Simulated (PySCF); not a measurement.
# NMR shielding calculation, with input and output: C₇H₅P

The run: NMR shielding calculation of C₇H₅P. Method and program: GIAO PBE0/pcSseg-1 NMR shielding, non-relativistic, gas phase (PySCF 2.14.0).

The geometry comes from this level: GFN2-xTB. Figures and captions count atoms from 1; the log counts them from 0 in places.

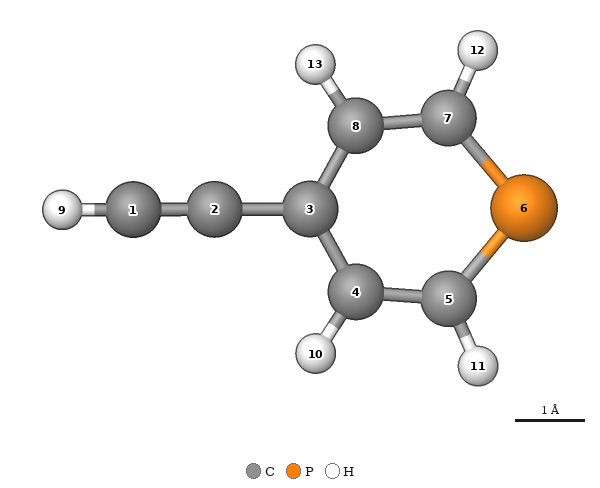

Fig. 1: The input geometry (ball-and-stick view, seen on its broad side; atoms are numbered from 1 in the order of the input).

Input
```
{"job": {"kind": "nmr", "xc": "PBE0", "basis": "pcSseg-1"}, "charge": 0, "multiplicity": 1}
C      3.022665    -0.426914    -0.414482
C      1.844348    -0.259375    -0.253618
C      0.456010    -0.063455    -0.063732
C     -0.075579     1.218135    -0.224702
C     -1.409332     1.510555    -0.063084
P     -2.652272     0.372413     0.357204
C     -1.697778    -1.073301     0.482745
C     -0.340591    -1.158182     0.279710
H      4.052066    -0.572960    -0.554257
H      0.608877     2.014787    -0.489578
H     -1.728550     2.535805    -0.207716
H     -2.232491    -1.978365     0.745176
H      0.148237    -2.118655     0.388606
```

The first line tells a small driver script what to run in PySCF; the rest is the geometry in Å.

Launch command:
```bash
OMP_NUM_THREADS=1 python <driver script> task.json out
```

The program's output
```
coarse grid: 12328 points
cycle   1  E = -610.4320560717  dE =  1.395e+00  |g| = 3.763e-01  |ddm| = 3.967e+00
cycle   2  E = -610.4299581687  dE =  2.098e-03  |g| = 3.809e-01  |ddm| = 9.686e-01
cycle   3  E = -610.4676475879  dE = -3.769e-02  |g| = 7.774e-02  |ddm| = 5.625e-01
cycle   4  E = -610.4694028332  dE = -1.755e-03  |g| = 2.386e-02  |ddm| = 1.602e-01
cycle   5  E = -610.4695425657  dE = -1.397e-04  |g| = 7.670e-03  |ddm| = 3.063e-02
cycle   6  E = -610.4695544300  dE = -1.186e-05  |g| = 3.172e-03  |ddm| = 1.037e-02
cycle   7  E = -610.4695572656  dE = -2.836e-06  |g| = 1.101e-03  |ddm| = 5.344e-03
final grid: 117248 points
cycle   8  E = -610.5199333203  dE = -2.202e-05  |g| = 8.440e-03  |ddm| = 5.961e-02
cycle   9  E = -610.5198888272  dE =  4.449e-05  |g| = 1.476e-02  |ddm| = 2.872e-02
cycle  10  E = -610.5199525316  dE = -6.370e-05  |g| = 2.694e-03  |ddm| = 2.040e-02
cycle  11  E = -610.5199542668  dE = -1.735e-06  |g| = 5.366e-04  |ddm| = 2.350e-03
cycle  12  E = -610.5199543442  dE = -7.736e-08  |g| = 1.277e-04  |ddm| = 8.783e-04
cycle  13  E = -610.5199543479  dE = -3.731e-09  |g| = 5.188e-05  |ddm| = 1.669e-04
cycle  14  E = -610.5199543486  dE = -6.225e-10  |g| = 1.564e-05  |ddm| = 6.610e-05
```

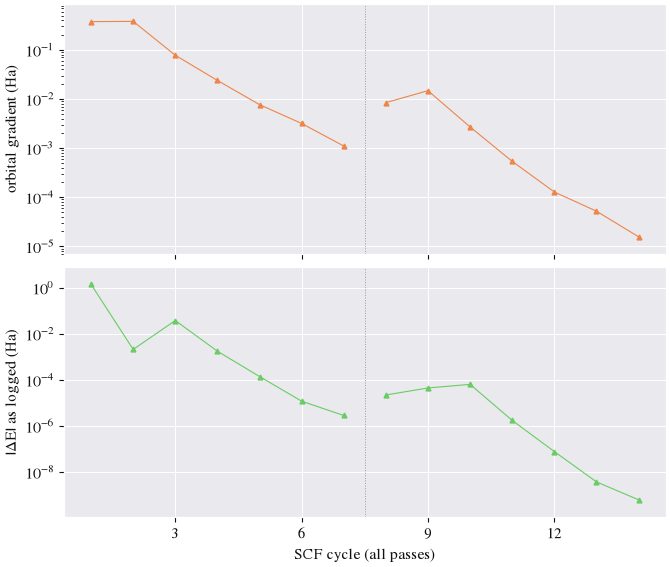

Fig. 2: Convergence of the self-consistent field: orbital gradient and size of the energy change against the SCF cycle. The dotted line marks the change from a coarse to the final integration grid. The first 7 cycles use a coarse grid, the final grid takes over at cycle 8, and the field converges after 14 cycles in all.

```
converged SCF energy = -610.5199543486

GIAO shielding tensors (ppm)
atom      isotropic    diamagn.    paramagn.     s11        s22        s33       span
  0 C       95.797     259.640    -163.844     38.897     47.678    200.815    161.919
  1 C       96.319     247.753    -151.434    -11.848      3.268    297.537    309.385
  2 C       60.150     260.123    -199.972    -35.879     42.085    174.245    210.124
  3 C       43.573     249.136    -205.563    -67.960     28.083    170.597    238.556
  4 C       22.028     261.263    -239.235   -145.858     28.757    183.186    329.045
  5 P       80.631     965.884    -885.253   -226.841    -63.132    531.866    758.707
  6 C       22.037     261.262    -239.225   -145.842     28.770    183.182    329.025
  7 C       43.519     249.141    -205.621    -68.058     28.101    170.515    238.573
  8 H       28.635      34.050      -5.415     24.401     25.299     36.205     11.804
  9 H       23.333      30.788      -7.455     19.022     22.727     28.249      9.227
 10 H       22.461      29.318      -6.856     19.747     20.673     26.964      7.217
 11 H       22.462      29.322      -6.860     19.747     20.674     26.964      7.217
 12 H       23.331      30.794      -7.463     19.019     22.720     28.254      9.235
```

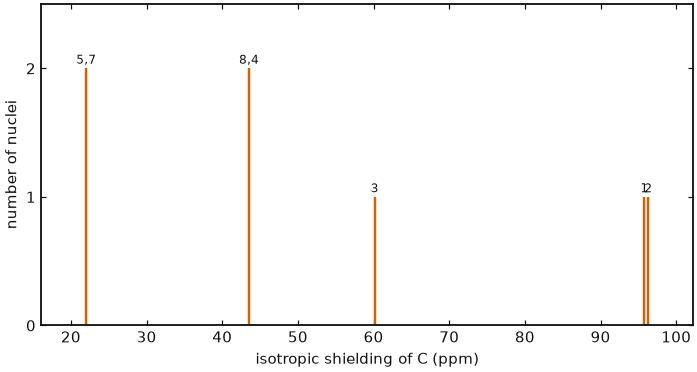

Fig. 3: Isotropic shieldings of the carbon nuclei in this fixed geometry, labelled by atom number; shielding grows to the right, so chemical shift grows to the left. The least shielded is C5 (22.0 ppm), the most shielded C2 (96.3 ppm).

Key numbers

| quantity | value |
| --- | --- |
| outcome | converged |
| total energy | −610.519954 hartree |
| HOMO | −6.92 eV |
| LUMO | −2.03 eV |
| dipole moment | 1.16 D |
| isotropic shielding, C | 22.0 to 96.3 ppm |
| isotropic shielding, P | 80.6 ppm |
| isotropic shielding, H | 22.5 to 28.6 ppm |
| hardware | 1 CPU thread, shared host |
| wall time | 45 s |
| peak memory | 0.78 GiB |

Hardware: one thread of Arm Neoverse N1. The machine was shared with other jobs.
